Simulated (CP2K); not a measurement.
# CH2AlNO (AlH2(NCO)): MNDOD

What is the vertical ionisation energy of CH2AlNO (AlH2(NCO)) at MNDOD? 

The results are computed with CP2K 2026.2.

3 further runs of the same task are left out: 3 set aside as unsound or not needed.

## 1. Starting point

CH2AlNO: 6 atoms, total charge 0, spin state singlet. As SMILES, `[H][Al]([H])[N]=C=O`. The shape comes from GFN2-xTB, which is rough for such elements, and wasn't checked as a minimum.

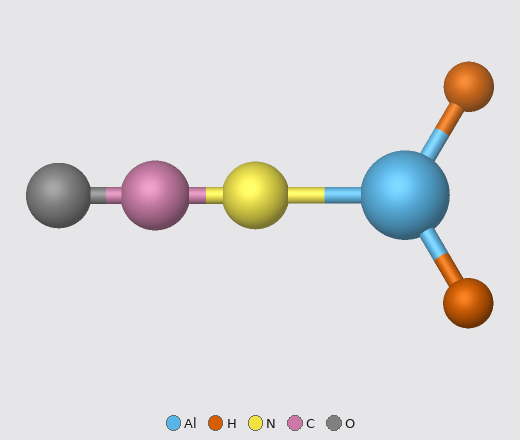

Viewed from a chosen angle; aluminium blue, hydrogen orange, nitrogen yellow, carbon pink, oxygen grey.

## 2. Energy and forces at MNDOD

molecule.xyz reads:

```xyz
6

Al     0.616590     1.066920    -0.003070
H      2.150020     1.054150     0.048330
H     -0.154020     2.393280    -0.031630
N     -0.280950    -0.478690    -0.021770
C     -0.878420    -1.518110    -0.004440
O     -1.453220    -2.517550     0.012570
```

molecule.inp reads:

```
&FORCE_EVAL
   METHOD Quickstep
   &DFT
      CHARGE 0
      MULTIPLICITY 1
      ! Quickstep
      &QS
         METHOD MNDOD
         EPS_DEFAULT 1.0E-10
         &SE
            &COULOMB
               CUTOFF [angstrom] 50
               RC_RANGE [angstrom] 0
            &END
            &EXCHANGE
               CUTOFF [angstrom] 50
               RC_RANGE [angstrom] 0
            &END
         &END
      &END
      &POISSON
         PERIODIC NONE
         POISSON_SOLVER ANALYTIC
      &END
      &SCF
         SCF_GUESS ATOMIC
         EPS_SCF 1.0E-07
         MAX_SCF 30
         &OT ON
            MINIMIZER CG
            PRECONDITIONER FULL_SINGLE_INVERSE
         &END
         &OUTER_SCF
            EPS_SCF 1.0E-07
            MAX_SCF 8
         &END
      &END
      ! extra output
      &PRINT
         &MOMENTS
            PERIODIC F
            REFERENCE COM
            MAX_MOMENT 1
         &END
         &MO_CUBES
            NLUMO 3
            NHOMO -1
            WRITE_CUBE F
         &END
         &HIRSHFELD OFF
         &END
      &END
   &END
   &SUBSYS
      ! box in angstrom
      &CELL
         ABC [angstrom] 19.6 20.9 16.1
         PERIODIC NONE
      &END
      &TOPOLOGY
         COORD_FILE_NAME molecule.xyz
         COORD_FILE_FORMAT XYZ
         &CENTER_COORDINATES
         &END
      &END
   &END
   &PRINT
      &FORCES ON
      &END
   &END
&END

&GLOBAL
   PROJECT_NAME molecule
   RUN_TYPE ENERGY_FORCE
   PRINT_LEVEL MEDIUM
&END
```

Run with:

```console
$ OMP_NUM_THREADS=1 cp2k.psmp molecule.inp > molecule.out
```

What it wrote:

```text
CP2K| version string:                                       CP2K version 2026.2
 CP2K| Input file name                                              molecule.inp

 GLOBAL| Basis set file name                                           BASIS_SET
 GLOBAL| Potential file name                                           POTENTIAL
 GLOBAL| Coordinate file name                                       molecule.xyz
 GLOBAL| Method name                                                        CP2K
 GLOBAL| Project name                                                   molecule
 GLOBAL| Run type                                                   ENERGY_FORCE
 GLOBAL| FFT library                                                       FFTW3
 GLOBAL| Diagonalization library                                       ScaLAPACK
 GLOBAL| Global print level                                               MEDIUM
 GLOBAL| Total number of message passing processes                             1
 GLOBAL| Number of threads for this process                                    1
 GLOBAL| CPU model name                                                  UNKNOWN

 CELL| Volume [angstrom^3]:                                          6595.204000
 CELL| Vector a [angstrom]:      19.600     0.000     0.000   |a| =    19.600000
 CELL| Vector b [angstrom]:       0.000    20.900     0.000   |b| =    20.900000
 CELL| Vector c [angstrom]:       0.000     0.000    16.100   |c| =    16.100000
 CELL| Angle (b,c), alpha [degree]:                                    90.000000
 CELL| Angle (a,c), beta  [degree]:                                    90.000000
 CELL| Angle (a,b), gamma [degree]:                                    90.000000
 CELL| Numerically orthorhombic:                                             YES
 CELL| Periodicity                                                          NONE

 GENERATE|  Preliminary Number of Bonds generated:                             0
 GENERATE|  Achieved consistency in connectivity generation.

                                   2008 - 2015

 SEMIEMPIRICAL|                             Coulomb Integral cutoff/taper values
 SEMIEMPIRICAL| Cutoff [a.u.]                                             94.486
 SEMIEMPIRICAL| Taper  [a.u.]                                             94.486
 SEMIEMPIRICAL| Range  [a.u.]                                              0.000

 SEMIEMPIRICAL|                            Exchange Integral cutoff/taper values
 SEMIEMPIRICAL| Cutoff [a.u.]                                             94.486
 SEMIEMPIRICAL| Taper  [a.u.]                                             94.486
 SEMIEMPIRICAL| Range  [a.u.]                                              0.000

 ATOMIC KIND INFORMATION

  1. Atomic kind: Al                                    Number of atoms:       1

     Orbital Basis Set                                          Aluminium_STO-6G

       Number of orbital shell sets:                                           3
       Number of orbital shells:                                               3
       Number of primitive Cartesian functions:                               18
       Number of Cartesian basis functions:                                   10
       Number of spherical basis functions:                                    9
       Norm type:                                                              2

     AE Potential information for                                      Aluminium
       Gaussian exponent of the core charge distribution:               1.436369
       Electronic configuration (s p d ...):                       2   1   0   0

  2. Atomic kind: H                                     Number of atoms:       2

     Orbital Basis Set                                           Hydrogen_STO-6G

       Number of orbital shell sets:                                           1
       Number of orbital shells:                                               1
       Number of primitive Cartesian functions:                                6
       Number of Cartesian basis functions:                                    1
       Number of spherical basis functions:                                    1
       Norm type:                                                              2

     AE Potential information for                                       Hydrogen
       Gaussian exponent of the core charge distribution:              12.500000
       Electronic configuration (s p d ...):                       1   0   0   0

  3. Atomic kind: N                                     Number of atoms:       1

     Orbital Basis Set                                           Nitrogen_STO-6G

       Number of orbital shell sets:                                           2
       Number of orbital shells:                                               2
       Number of primitive Cartesian functions:                               12
       Number of Cartesian basis functions:                                    4
       Number of spherical basis functions:                                    4
       Norm type:                                                              2

     AE Potential information for                                       Nitrogen
       Gaussian exponent of the core charge distribution:               3.555556
       Electronic configuration (s p d ...):                       2   3   0   0

  4. Atomic kind: C                                     Number of atoms:       1

     Orbital Basis Set                                             Carbon_STO-6G

[... 104 lines left out ...]

  Step     Update method      Time    Convergence         Total energy    Change
  ------------------------------------------------------------------------------
     1 OT CG       0.80E-01    0.0     0.38877346       -21.9505277070 -2.20E+01
     - OT LS       0.13E+00    0.0                      -23.8500803762
     2 OT CG       0.13E+00    0.0     0.33120863       -23.5277738450 -1.58E+00
[... 55 lines of this table left out ...]
    30 OT CG       0.25E+00    0.0     0.00743905       -26.9733085144 -2.35E-03

  Leaving inner SCF loop after reaching    30 steps.

  Core-core repulsion energy [eV]:                            974.29848021351995
  Core Hamiltonian energy [eV]:                             -1188.97825613063719
  Two-electron integral energy [eV]:                        -1038.60255190132762
  Electronic energy [eV]:                                   -1708.27953208130111

  Total energy [eV]:                                         -733.98105186778105

  Atomic reference energy [eV]:                               733.06670170994607
  Heat of formation [kcal/mol]:                               -21.08541722045200

  outer SCF iter =    1 RMS gradient =   0.74E-02 energy =        -26.9733085144

  ----------------------------------- OT ---------------------------------------
  Minimizer      : CG                  : conjugate gradient
  Preconditioner : FULL_SINGLE_INVERSE : inversion of
                                         H + eS - 2*(Sc)(c^T*H*c+const)(Sc)^T
  Precond_solver : DEFAULT
  Line search    : 2PNT                : 2 energies, one gradient
  stepsize       :    0.08000000                  energy_gap     :    0.08000000
  eps_taylor     :   0.10000E-15                  max_taylor     :             4
  ----------------------------------- OT ---------------------------------------

  Step     Update method      Time    Convergence         Total energy    Change
  ------------------------------------------------------------------------------
     1 OT CG       0.80E-01    0.0     0.01472209       -26.9739960026 -6.87E-04
     - OT LS       0.24E+00    0.0                      -26.9773169155
     2 OT CG       0.24E+00    0.0     0.00907996       -26.9799502238 -5.95E-03
[... 33 lines of this table left out ...]
    19 OT CG       0.18E+00    0.0     0.00000005       -26.9827028163 -2.20E-13

  *** SCF run converged in    19 steps ***

  Core-core repulsion energy [eV]:                            974.29848021351995
  Core Hamiltonian energy [eV]:                             -1190.11929557322151
  Two-electron integral energy [eV]:                        -1036.83173692473702
  Electronic energy [eV]:                                   -1708.53516403559001

  Total energy [eV]:                                         -734.23668382207006

  Atomic reference energy [eV]:                               733.06670170994607
  Heat of formation [kcal/mol]:                               -26.98043059675710

  outer SCF iter =    2 RMS gradient =   0.51E-07 energy =        -26.9827028163
  outer SCF loop converged in   2 iterations or   96 steps

 POPULATION ANALYSIS

  # Atom   Element   Kind        Atomic population                    Net charge
       1      Al        1                 2.105008                      0.894992
       2      H         2                 1.277574                     -0.277574
       3      H         2                 1.277354                     -0.277354
       4      N         3                 5.570875                     -0.570875
       5      C         4                 3.528678                      0.471322
       6      O         5                 6.240510                     -0.240510
 # Total charge                          20.000000                     -0.000000

 SE_DIPOLE| Dipole type                                             non-periodic
 SE_DIPOLE| Moment [a.u.]          -0.10520280      -0.18138188       0.00615291
 SE_DIPOLE| Moment [Debye]         -0.26739883      -0.46102670       0.01563913
 SE_DIPOLE| Derivative [a.u.]       0.00000000       0.00000000       0.00000000

 *** WARNING in qs_scf_post_se.F:140 :: Printing of MO cube files not ***
 *** implemented for Semi-Empirical method.                           ***

 ENERGY| Total FORCE_EVAL ( QS ) energy [hartree]            -26.982702816312866

 FORCES| Atomic forces [hartree/bohr]
 FORCES|   Atom     x               y               z               |f|
 FORCES|      1  1.41254168E-02  2.43566296E-02  5.21287720E-04   2.81610466E-02
 FORCES|      2 -2.80723325E-02  1.78112227E-03 -1.04132758E-03   2.81480481E-02
 FORCES|      3  1.54540373E-02 -2.35168210E-02  4.68705279E-04   2.81440548E-02
 FORCES|      4  2.48387384E-02  4.32915338E-02 -8.02972842E-04   4.99175780E-02
 FORCES|      5  2.83239910E-02  4.90283159E-02 -4.12433950E-04   5.66232666E-02
 FORCES|      6 -5.46698510E-02 -9.49407806E-02  1.26674138E-03   1.09563448E-01
 FORCES| Sum    -7.63278329E-17 -7.49400542E-16 -2.25514052E-17
 FORCES| Total atomic force                                       7.53615071E-16

 MEMORY| Estimated peak process memory [MiB]                                 139

 -------------------------------------------------------------------------------
 ----                             MULTIGRID INFO                            ----
 -------------------------------------------------------------------------------
 total grid count     :          3660              cutoff [a.u.]            1.00

 -------------------------------------------------------------------------------
 -                                                                             -
 -                                T I M I N G                                  -
 -                                                                             -
 -------------------------------------------------------------------------------
 SUBROUTINE                       CALLS  ASD         SELF TIME        TOTAL TIME
                                MAXIMUM       AVERAGE  MAXIMUM  AVERAGE  MAXIMUM
 CP2K                                 1  1.0    0.003    0.003    0.561    0.561
 qs_forces                            1  2.0    0.000    0.000    0.551    0.551
 qs_energies                          1  3.0    0.000    0.000    0.549    0.549
 scf_env_do_scf                       1  4.0    0.000    0.000    0.546    0.546
 scf_env_do_scf_inner_loop           96  5.0    0.006    0.006    0.535    0.535
 qs_scf_new_mos                      96  6.0    0.001    0.001    0.478    0.478
 qs_scf_loop_do_ot                   96  7.0    0.000    0.000    0.477    0.477
 ot_scf_mini                         96  8.0    0.001    0.001    0.446    0.446
 dbcsr_multiply_generic            1454 11.0    0.025    0.025    0.408    0.408
 ot_mini                             96  9.0    0.000    0.000    0.234    0.234
 qs_ot_get_derivative                49 10.0    0.000    0.000    0.212    0.212
 make_m2s                          2908 12.0    0.012    0.012    0.165    0.165
 qs_ot_get_p                         98  9.0    0.000    0.000    0.157    0.157
 multiply_cannon                   1454 12.0    0.074    0.074    0.120    0.120
 make_images                       2908 13.0    0.032    0.032    0.088    0.088
 -------------------------------------------------------------------------------

 -------------------------------------------------------------------------------
```

Run time: 0.81 s. Hardware: 1 thread of Arm Neoverse V1, shared host.

[end of part 1 of 2]
